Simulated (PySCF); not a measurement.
# C$_{4}$H$_{11}$OPS: what the fields show

```yaml
atoms:
  - { symbol: C, position_ang: [2.6818, 0.0030, 0.0250] }
  - { symbol: O, position_ang: [1.2948, -0.1711, 0.1890] }
  - { symbol: C, position_ang: [0.5397, 0.6480, -0.6607] }
  - { symbol: P, position_ang: [-1.2564, 0.3246, -0.3478] }
  - { symbol: C, position_ang: [-1.4166, 0.5857, 1.4597] }
  - { symbol: C, position_ang: [-1.3945, -1.4909, -0.5601] }
  - { symbol: S, position_ang: [-2.4077, 1.4067, -1.4728] }
  - { symbol: H, position_ang: [2.9784, 1.0351, 0.2461] }
  - { symbol: H, position_ang: [3.1664, -0.6738, 0.7261] }
  - { symbol: H, position_ang: [2.9922, -0.2421, -0.9976] }
  - { symbol: H, position_ang: [0.7350, 1.7184, -0.4823] }
  - { symbol: H, position_ang: [0.7489, 0.4448, -1.7242] }
  - { symbol: H, position_ang: [-0.6519, 0.0235, 1.9898] }
  - { symbol: H, position_ang: [-2.4108, 0.2639, 1.7681] }
  - { symbol: H, position_ang: [-1.3124, 1.6509, 1.6632] }
  - { symbol: H, position_ang: [-0.6309, -1.9963, 0.0258] }
  - { symbol: H, position_ang: [-2.3891, -1.8005, -0.2411] }
  - { symbol: H, position_ang: [-1.2755, -1.7235, -1.6178] }
```

Geometry: GFN2-xTB.

Theory: PySCF, B3LYP/def2-SVPD, SCF density, gas phase.

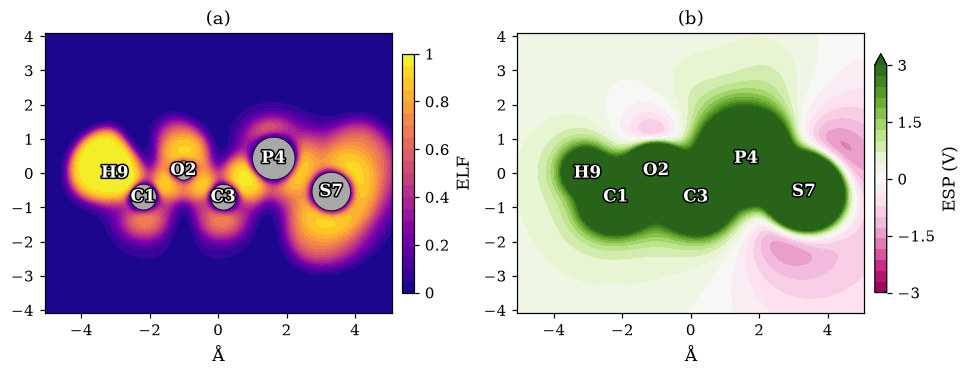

Figure 1. (a) ELF; (b) electrostatic potential on the plane of atoms C1, O2 and C3. Grey discs cover the atomic cores in the ELF map.

**Interpret the plot.**

The section cuts through C, O, P, S and H sites.
C–O (1.40 Å): the ELF peaks at about 0.90 between the atoms (a polar covalent bond).
C–P (1.85 Å): the ELF peaks at about 0.95 between the atoms (a covalent bond).
P–S (1.94 Å): the ELF peaks at about 0.90 between the atoms: localised, covalent bonding.
C–H (1.09 Å): the ELF climbs to about 1 towards the hydrogen, as it does in any bond to H (a covalent bond by its length).
The ELF also peaks beside S7 and O2, away from the bonds: lone-pair regions.
In this plane, outside the dense part of the molecule, the potential is most negative (−1.6 V) near S7.

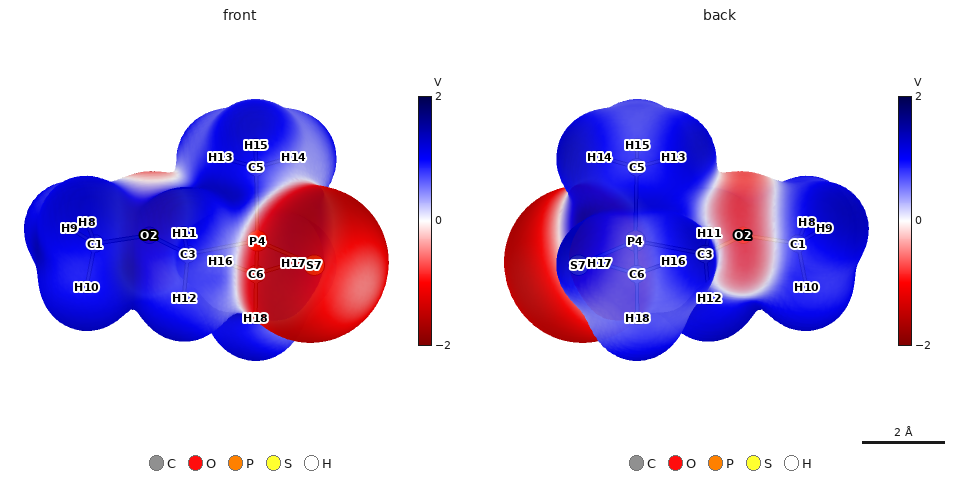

Figure 2. The molecular electrostatic potential painted on the density surface at 0.004 e/bohr³, seen from the front and from behind; the colour scale runs from red (negative) to blue (positive).

**Where is the surface potential most negative and most positive?**

The most negative region (about −1.6 V) lies over S7, the most positive (about +1.4 V) over the C, H and P atoms.

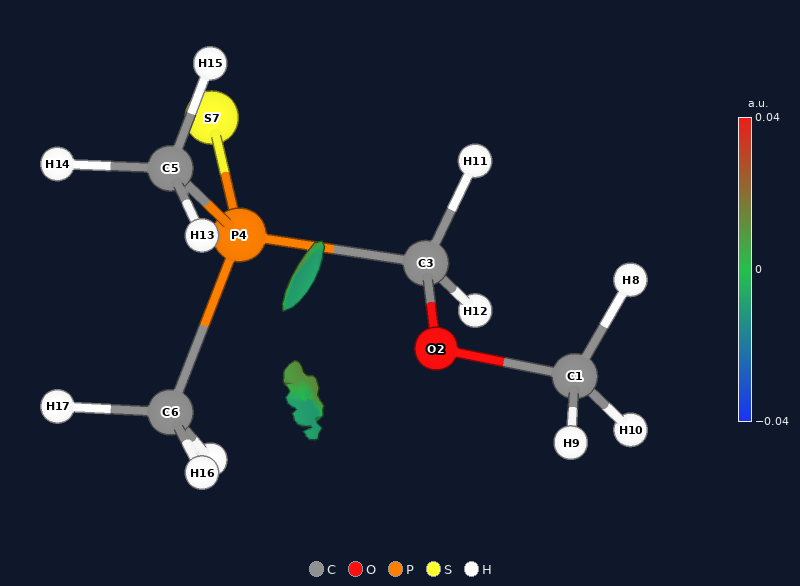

Figure 3. Non-covalent interaction (NCI) plot: the surface where the reduced density gradient is 0.5, for densities under 0.05 a.u., coloured by sign(λ₂)ρ; seen at an oblique angle.

**What holds or crowds the atoms apart from the covalent bonds?**

Near H16, O2 and C6: mostly steric crowding (olive to red); near H13, O2 and C5: mostly steric crowding (olive to red).

Time and hardware: the TDDFT B3LYP/def2-SVPD run behind this (18 atoms in its input) took 63 s of wall time on one thread of Arm Neoverse V1, with a peak memory of 0.94 GiB. The host was shared with other jobs.
